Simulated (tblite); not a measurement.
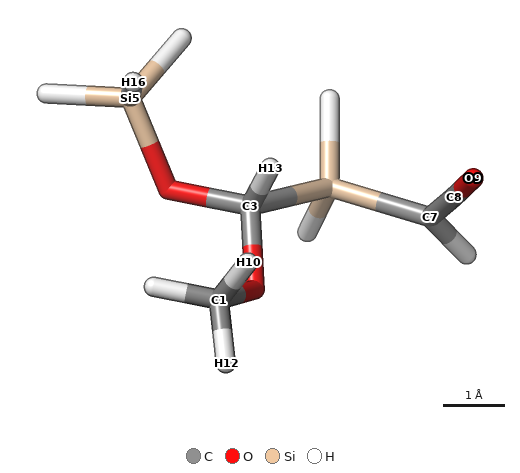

Figure 1. The input geometry (stick view, seen at a tilt; atoms are numbered from 1 in the order of the input). Bond lengths as drawn: C–C 1.29 Å, C–H 1.08 to 1.10 Å, C–O 1.18 to 1.46 Å, C–Si 1.82 to 1.97 Å, H–Si 1.48 to 1.49 Å and O–Si 1.67 Å.

## C₄H₁₀O₃Si₂: geometry relaxation

C₄H₁₀O₃Si₂, computed with GFN2-xTB geometry optimisation, gas phase (tblite 0.8.0).

It belongs to a series of runs on one base structure; here: H on C replaced by OSiH3.

### Input
```
{"job": {"kind": "relax", "xc": "GFN2-xTB", "basis": "xTB"}, "charge": 0, "multiplicity": 1}
C     -1.441400     0.781000    -1.861900
O     -1.169700     0.953700    -0.488200
C     -0.313200    -0.107200     0.043100
O     -1.094100    -1.303100     0.120700
Si    -0.364900    -2.775400    -0.167500
Si     0.508600     0.462600     1.743500
C      1.363000     2.057500     1.549900
C      2.094500     2.237100     0.502900
O      2.748700     2.370300    -0.464700
H     -0.530500     0.781200    -2.443100
H     -2.013800    -0.140600    -2.036900
H     -2.068700     1.624300    -2.184400
H      0.523100    -0.217400    -0.638400
H     -1.334700    -3.872100     0.017900
H      0.778000    -2.926700     0.753100
H      0.138200    -2.770600    -1.555900
H     -0.514800     0.584100     2.817000
H      1.490200    -0.577700     2.175900
H      1.192000     2.848400     2.274300
```

The first line tells a small driver script what to run in tblite; the rest is the geometry in Å.

Launched with:
```bash
OMP_NUM_THREADS=1 python <driver script> task.json out
```

### The program's output
```
step      E/eV     max force
  0    -797.86160    2.274
  1    -797.99556    3.609
  2    -797.99383    3.934
  3    -798.08256    0.455
  4    -798.09895    0.417
  5    -798.12726    0.715
  6    -798.14766    0.527
  7    -798.16970    0.386
  8    -798.19110    0.525
  9    -798.20608    0.460
 10    -798.21416    0.202
 11    -798.21903    0.162
 12    -798.22339    0.235
 13    -798.22885    0.334
 14    -798.23500    0.303
 15    -798.24077    0.187
 16    -798.24510    0.152
 17    -798.24823    0.154
 18    -798.25119    0.165
 19    -798.25446    0.129
 20    -798.25792    0.171
 21    -798.26160    0.184
 22    -798.26534    0.154
 23    -798.26861    0.123
 24    -798.27111    0.098
 25    -798.27321    0.102
 26    -798.27544    0.113
 27    -798.27800    0.149
 28    -798.28054    0.132
 29    -798.28266    0.093
 30    -798.28435    0.103
 31    -798.28585    0.101
 32    -798.28713    0.111
 33    -798.28811    0.073
 34    -798.28887    0.065
 35    -798.28961    0.065
 36    -798.29039    0.087
 37    -798.29114    0.085
 38    -798.29177    0.058
 39    -798.29228    0.058
 40    -798.29271    0.048
 41    -798.29305    0.048
 42    -798.29331    0.036
 43    -798.29355    0.036
 44    -798.29382    0.040
 45    -798.29412    0.045
 46    -798.29444    0.049
 47    -798.29476    0.046
 48    -798.29508    0.050
 49    -798.29547    0.059
 50    -798.29600    0.065
 51    -798.29681    0.083
 52    -798.29805    0.094
 53    -798.29964    0.106
 54    -798.30117    0.092
 55    -798.30228    0.076
 56    -798.30311    0.070
 57    -798.30397    0.087
 58    -798.30473    0.137
 59    -798.30576    0.074
 60    -798.30663    0.090
 61    -798.30735    0.065
 62    -798.30823    0.080
 63    -798.31022    0.089
 64    -798.31160    0.109
 65    -798.31237    0.167
 66    -798.31346    0.092
 67    -798.31427    0.060
 68    -798.31549    0.111
 69    -798.31618    0.170
 70    -798.31735    0.139
 71    -798.31791    0.114
 72    -798.31832    0.046
 73    -798.31873    0.086
 74    -798.31921    0.120
 75    -798.31953    0.224
 76    -798.32001    0.133
 77    -798.32048    0.052
 78    -798.32077    0.052
 79    -798.32094    0.052
 80    -798.32107    0.026
 81    -798.32116    0.015
 82    -798.32121    0.023
 83    -798.32126    0.014
 84    -798.32130    0.017
 85    -798.32135    0.018
 86    -798.32142    0.028
 87    -798.32150    0.035
 88    -798.32155    0.026
 89    -798.32160    0.014
 90    -798.32164    0.013
 91    -798.32168    0.018
 92    -798.32172    0.028
 93    -798.32177    0.030
 94    -798.32183    0.028
 95    -798.32192    0.028
 96    -798.32204    0.025
 97    -798.32216    0.025
 98    -798.32223    0.023
 99    -798.32228    0.020
100    -798.32236    0.023
101    -798.32251    0.032
102    -798.32274    0.038
103    -798.32299    0.035
104    -798.32315    0.067
105    -798.32328    0.034
106    -798.32341    0.026
107    -798.32354    0.035
108    -798.32368    0.059
109    -798.32379    0.035
110    -798.32387    0.036
111    -798.32396    0.021
112    -798.32405    0.026
113    -798.32415    0.033
114    -798.32425    0.028
115    -798.32436    0.030
116    -798.32449    0.033
117    -798.32462    0.024
118    -798.32472    0.030
119    -798.32479    0.016
120    -798.32485    0.020
121    -798.32490    0.024
122    -798.32495    0.022
123    -798.32502    0.026
124    -798.32507    0.029
125    -798.32512    0.019
126    -798.32515    0.016
127    -798.32520    0.020
128    -798.32527    0.019
129    -798.32538    0.033
130    -798.32551    0.035
131    -798.32562    0.035
132    -798.32571    0.029
133    -798.32577    0.019
134    -798.32582    0.019
135    -798.32587    0.019
136    -798.32590    0.021
137    -798.32594    0.022
138    -798.32599    0.025
139    -798.32602    0.023
140    -798.32604    0.017
141    -798.32606    0.011
142    -798.32607    0.012
143    -798.32610    0.015
144    -798.32615    0.019
145    -798.32621    0.028
146    -798.32627    0.030
147    -798.32634    0.022
148    -798.32642    0.025
149    -798.32652    0.024
150    -798.32664    0.031
151    -798.32677    0.037
152    -798.32691    0.034
153    -798.32698    0.087
154    -798.32709    0.063
155    -798.32721    0.018
156    -798.32727    0.015
157    -798.32739    0.024
158    -798.32749    0.035
159    -798.32761    0.023
160    -798.32772    0.064
161    -798.32780    0.025
162    -798.32787    0.025
163    -798.32793    0.021
164    -798.32799    0.035
165    -798.32807    0.049
166    -798.32818    0.057
167    -798.32833    0.050
168    -798.32846    0.030
169    -798.32853    0.064
170    -798.32857    0.042
171    -798.32863    0.021
172    -798.32867    0.024
173    -798.32872    0.031
174    -798.32876    0.021
175    -798.32878    0.010
```

### Trajectory as extended XYZ (Å, eV, eV/Å), 6 of the 176 frames kept, from step=0 to step=175
```
19
Properties=species:S:1:pos:R:3:forces:R:3 step=0 energy=-797.86160
C    -1.4414    0.7810   -1.8619   -0.7640   0.1630   0.2130
O    -1.1697    0.9537   -0.4882    1.1260  -1.1480   0.6600
C    -0.3132   -0.1072    0.0431   -1.5090   0.9370   0.2430
O    -1.0941   -1.3031    0.1207    1.3540  -0.3670  -0.1310
Si   -0.3649   -2.7754   -0.1675   -0.3370   0.4860   0.0670
Si    0.5086    0.4626    1.7435   -1.4480  -1.7100   0.3900
C     1.3630    2.0575    1.5499    0.4810   1.3660  -0.1080
C     2.0945    2.2371    0.5029    0.7920   0.6240  -1.0920
O     2.7487    2.3703   -0.4647   -0.7410  -0.2940   1.1240
H    -0.5305    0.7812   -2.4431    0.3930  -0.0900  -0.2440
H    -2.0138   -0.1406   -2.0369    0.1940   0.0290   0.0080
H    -2.0687    1.6243   -2.1844    0.2010  -0.1250   0.2420
H     0.5231   -0.2174   -0.6384    0.1970  -0.3090  -0.5020
H    -1.3347   -3.8721    0.0179    0.0700   0.5890   0.0150
H     0.7780   -2.9267    0.7531   -0.1320   0.0130  -0.1050
H     0.1382   -2.7706   -1.5559   -0.0330  -0.0080   0.1500
H    -0.5148    0.5841    2.8170    0.2470   0.0100  -0.3730
H     1.4902   -0.5777    2.1759   -0.2550   0.1510  -0.2310
H     1.1920    2.8484    2.2743    0.1660  -0.3170  -0.3270
19
Properties=species:S:1:pos:R:3:forces:R:3 step=35 energy=-798.28961
C    -1.4596    0.7845   -1.7475    0.0340  -0.0070   0.0000
O    -1.0283    0.8856   -0.4061    0.0160  -0.0010   0.0040
C    -0.1433   -0.1096   -0.0005    0.0080  -0.0110   0.0270
O    -0.8010   -1.3438    0.0717   -0.0150   0.0340   0.0170
Si   -0.2866   -2.8460   -0.2163    0.0050   0.0530  -0.0090
Si    0.4230    0.4697    1.7398   -0.0290  -0.0320  -0.0280
C     1.3382    2.0951    1.4992    0.0020  -0.0170   0.0040
C     2.0463    2.3165    0.4450    0.0350  -0.0130  -0.0080
O     2.6758    2.4367   -0.5248   -0.0330   0.0180  -0.0120
H    -0.5981    0.8047   -2.4251    0.0140  -0.0010  -0.0310
H    -2.0227   -0.1386   -1.9124   -0.0110   0.0160   0.0100
H    -2.0937    1.6486   -1.9360   -0.0090  -0.0250   0.0200
H     0.6900   -0.1882   -0.7262   -0.0510  -0.0150   0.0370
H    -1.5220   -3.5632    0.0363   -0.0410  -0.0400  -0.0100
H     0.7996   -3.2184    0.6947    0.0220   0.0060  -0.0140
H     0.1906   -2.9756   -1.5967    0.0360  -0.0260  -0.0090
H    -0.7576    0.7004    2.5675   -0.0040   0.0190  -0.0170
H     1.2753   -0.5811    2.3212    0.0020   0.0290  -0.0050
H     1.2641    2.8320    2.2736    0.0200   0.0120   0.0270
19
Properties=species:S:1:pos:R:3:forces:R:3 step=70 energy=-798.31735
C    -1.4221    0.7321   -1.7564   -0.0030  -0.0100   0.0040
O    -1.0027    0.8908   -0.4167   -0.0030  -0.0220   0.0030
C    -0.1505   -0.1031    0.0525    0.0170  -0.0340   0.0120
O    -0.8199   -1.3339    0.1392    0.0110   0.0080  -0.0050
Si   -0.2688   -2.8065   -0.2399    0.0110   0.0120  -0.0050
Si    0.3458    0.5300    1.7895   -0.0180  -0.0360   0.0100
C     1.5075    1.9869    1.5323   -0.0260   0.0100   0.0390
C     1.9038    2.3431    0.3575    0.0640   0.0020  -0.1230
O     2.2496    2.5938   -0.7239   -0.0650  -0.0120   0.1030
H    -0.5610    0.7406   -2.4359   -0.0020   0.0100   0.0170
H    -1.9705   -0.2054   -1.8828   -0.0100  -0.0020  -0.0170
H    -2.0754    1.5749   -1.9722    0.0110  -0.0050  -0.0200
H     0.7057   -0.2218   -0.6359   -0.0020   0.0390  -0.0010
H    -1.4949   -3.5787   -0.1464   -0.0270   0.0160   0.0050
H     0.7676   -3.2436    0.7028   -0.0120   0.0330  -0.0170
H     0.3088   -2.8038   -1.5892    0.0110  -0.0230   0.0040
H    -0.8825    0.9238    2.4809    0.0390   0.0170  -0.0090
H     1.0378   -0.5536    2.5039    0.0110   0.0180   0.0130
H     1.8121    2.5437    2.3981   -0.0070  -0.0210  -0.0150
19
Properties=species:S:1:pos:R:3:forces:R:3 step=105 energy=-798.32328
C    -1.3760    0.7525   -1.7614   -0.0040   0.0070  -0.0040
O    -1.0183    0.8783   -0.4006    0.0030   0.0040  -0.0050
C    -0.1652   -0.1151    0.0705   -0.0100  -0.0020  -0.0030
O    -0.8309   -1.3462    0.1203    0.0050  -0.0030   0.0170
Si   -0.2690   -2.8192   -0.2326    0.0070  -0.0020   0.0060
Si    0.3271    0.5197    1.8098    0.0060  -0.0080  -0.0180
C     1.5336    1.9308    1.5061   -0.0070   0.0100   0.0170
C     1.8024    2.3606    0.3192   -0.0220  -0.0040   0.0260
O     2.0232    2.6882   -0.7728   -0.0030  -0.0090  -0.0140
H    -0.4805    0.7677   -2.3943   -0.0090   0.0050  -0.0080
H    -1.9288   -0.1743   -1.9404    0.0150  -0.0060   0.0130
H    -2.0086    1.6065   -1.9928    0.0080   0.0120  -0.0060
H     0.7033   -0.2118   -0.6070   -0.0100   0.0030   0.0010
H    -1.4985   -3.5863   -0.1312    0.0000   0.0070   0.0010
H     0.7671   -3.2202    0.7244   -0.0020  -0.0040   0.0060
H     0.3251   -2.8503   -1.5742   -0.0010  -0.0080  -0.0070
H    -0.8858    0.9656    2.4969    0.0220  -0.0070  -0.0180
H     1.0078   -0.5501    2.5539   -0.0050   0.0040  -0.0050
H     1.9624    2.4129    2.3634    0.0060   0.0010   0.0010
19
Properties=species:S:1:pos:R:3:forces:R:3 step=140 energy=-798.32604
C    -1.3212    0.8104   -1.7739    0.0000  -0.0010   0.0000
O    -0.9780    0.8899   -0.4058   -0.0030  -0.0030   0.0030
C    -0.1489   -0.1314    0.0481    0.0020  -0.0010  -0.0010
O    -0.8426   -1.3471    0.0860    0.0000   0.0000   0.0030
Si   -0.2933   -2.8410   -0.1880   -0.0030  -0.0010   0.0000
Si    0.3581    0.4712    1.7942   -0.0010  -0.0030  -0.0040
C     1.4976    1.9375    1.5005    0.0040   0.0040   0.0010
C     1.7028    2.3885    0.3087    0.0070   0.0110  -0.0060
O     1.8678    2.7265   -0.7900   -0.0070  -0.0010   0.0150
H    -0.4199    0.8508   -2.3972    0.0000   0.0000  -0.0030
H    -1.8676   -0.1123   -1.9884   -0.0010  -0.0040   0.0010
H    -1.9530    1.6709   -1.9833    0.0020   0.0010   0.0000
H     0.7139   -0.2402   -0.6341    0.0060   0.0010   0.0030
H    -1.5315   -3.5837   -0.0310   -0.0010  -0.0020  -0.0060
H     0.7471   -3.2009    0.7811   -0.0050  -0.0040   0.0050
H     0.2892   -2.9580   -1.5304   -0.0010   0.0020   0.0010
H    -0.8579    0.8500    2.5125    0.0030   0.0010   0.0000
H     1.0908   -0.5920    2.4965    0.0010   0.0030  -0.0030
H     1.9369    2.4201    2.3518   -0.0050  -0.0040  -0.0090
19
Properties=species:S:1:pos:R:3:forces:R:3 step=175 energy=-798.32878
C    -1.2501    0.8193   -1.7902    0.0030  -0.0010  -0.0030
O    -0.8990    0.8918   -0.4236   -0.0010   0.0020   0.0020
C    -0.1055   -0.1577    0.0306    0.0020   0.0000   0.0030
O    -0.8471   -1.3439    0.0707   -0.0070   0.0010   0.0040
Si   -0.3682   -2.8702   -0.1444   -0.0020   0.0020   0.0000
Si    0.4311    0.4330    1.7721    0.0010  -0.0040   0.0050
C     1.4856    1.9598    1.4781    0.0000  -0.0030   0.0050
C     1.5484    2.5187    0.3160   -0.0020  -0.0020   0.0000
O     1.5952    2.9608   -0.7561    0.0000   0.0030  -0.0060
H    -0.3521    0.8627   -2.4178    0.0060  -0.0040  -0.0070
H    -1.7972   -0.1027   -2.0054   -0.0090  -0.0010   0.0010
H    -1.8822    1.6808   -1.9930    0.0010   0.0030   0.0050
H     0.7506   -0.3026   -0.6538    0.0010   0.0050  -0.0030
H    -1.6585   -3.5372   -0.1109    0.0000  -0.0010  -0.0040
H     0.5442   -3.2874    0.9247    0.0040   0.0010   0.0030
H     0.3324   -3.0292   -1.4242    0.0030  -0.0040  -0.0010
H    -0.7777    0.7207    2.5443    0.0030   0.0010  -0.0020
H     1.2472   -0.6021    2.4226   -0.0040  -0.0010  -0.0040
H     1.9930    2.3945    2.3175   -0.0020   0.0020   0.0000
```

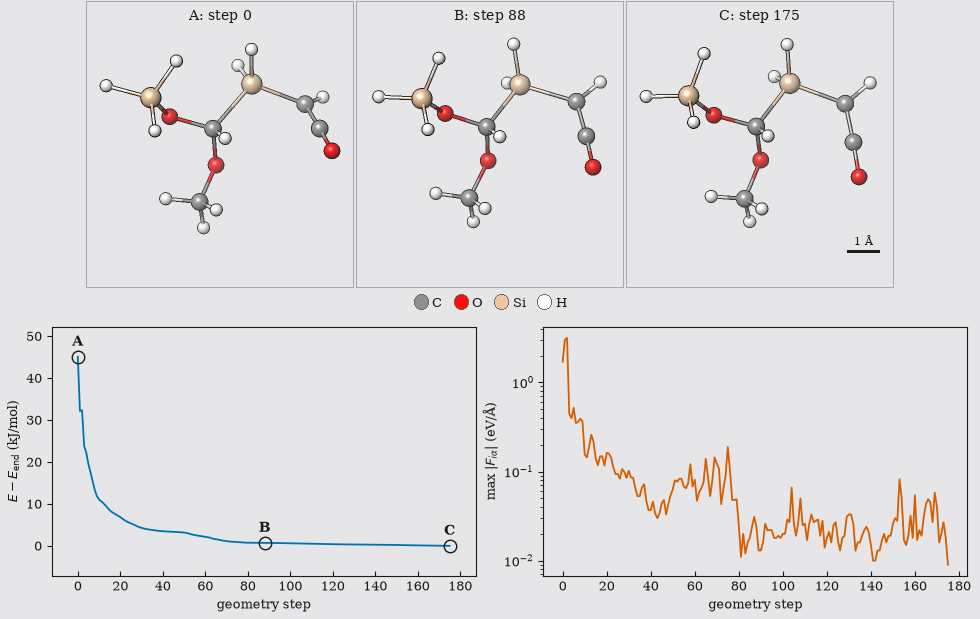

Figure 2. Frames of the relaxation (ball-and-stick view, seen at a tilt) above the curves, on which the letters mark them (steps are counted from 0).

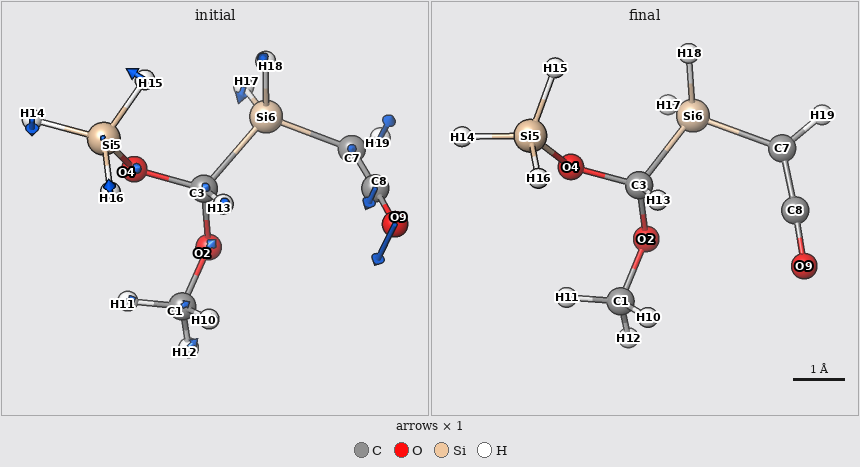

Figure 3. Before (left) and after (right) the relaxation, at one scale (ball-and-stick view, seen at a tilt). The blue arrows give the displacements, at true length. The energy falls by 45.1 kJ/mol in 175 geometry steps. The largest force component goes from 1.7 to 0.009 eV/Å. O9 moves most after the best rigid fit: 1.33 Å. Largest moves by element: O 1.33 Å, H 0.94 Å, C 0.64 Å, Si 0.10 Å. Among the contacts that change: O2–C3 1.463 → 1.392 Å, Si6–C7 1.820 → 1.879 Å, C3–Si6 1.973 → 1.916 Å, O4–Si5 1.668 → 1.614 Å. Among the angles that change: O4–Si5–H14 110.3° → 99.6°, C3–O4–Si5 119.3° → 129.8°, Si6–C3–H13 104.5° → 112.7°. (Atoms are counted from 1 in the order of the input.)

### Summary

| quantity | value |
| --- | --- |
| outcome | converged |
| total energy | −798.3288 eV |
| hardware | 1 CPU thread, shared host |
| wall time | 2.6 s |
| peak memory | 0.18 GiB |

Hardware: one thread of Arm Neoverse N1. The machine was shared with other jobs.
